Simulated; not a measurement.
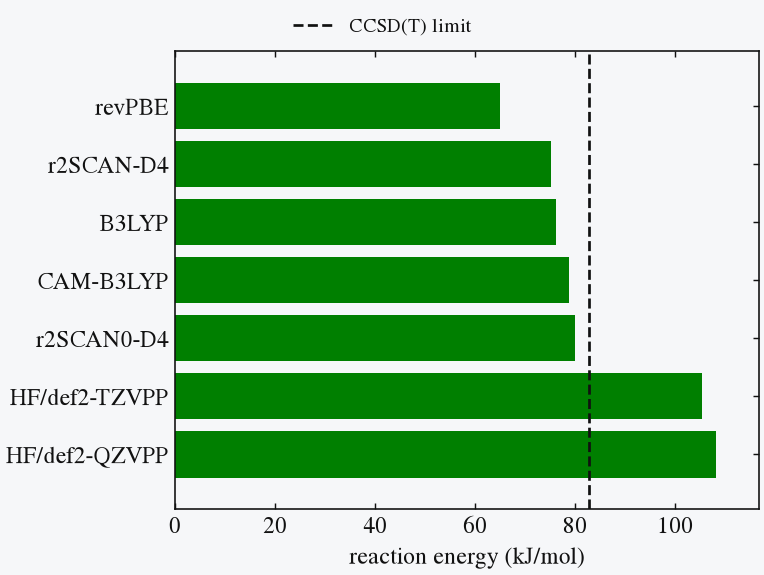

Electronic reaction energy of SnSiH₆O ([SiH3][O][SnH3]) + CHF₃ (FC(F)F) → CH₃F₃Sn (F[C](F)(F)[SnH3]) + SiH₄O (O[SiH3]) (SMILES in brackets) at several levels (functionals in def2-TZVPP unless a basis is named), isolated molecules at PBE0-D4 triple-zeta geometries, minima by their frequencies, no zero-point or thermal terms. The line is frozen-core CCSD(T) at the basis limit (MP2 extrapolated from triple and quadruple zeta, plus CCSD(T) less MP2 in a smaller set). No dispersion term is added to revPBE, B3LYP and CAM-B3LYP. Core potentials past Kr.

Which level comes closest to the line (CCSD(T) limit), and which misses most?

Answer. Closest r2SCAN0-D4 (79.9 kJ/mol), against 82.8 kJ/mol; farthest HF/def2-QZVPP (108.1 kJ/mol).

What do zero-point energy and temperature add?

Answer. Zero-point change −6.6 kJ/mol; at 298.15 K and 1 bar the CCSD(T) limit plus thermal terms gives an enthalpy of reaction of 77.3 and a free energy of 84.5 kJ/mol (harmonic PBE0-D4 modes, ideal gas).

Known limits of this run: outer-core shells are correlated without core-valence functions, which makes the correlated values less sure; spin-orbit coupling is left out, and with Sn it can shift these values.
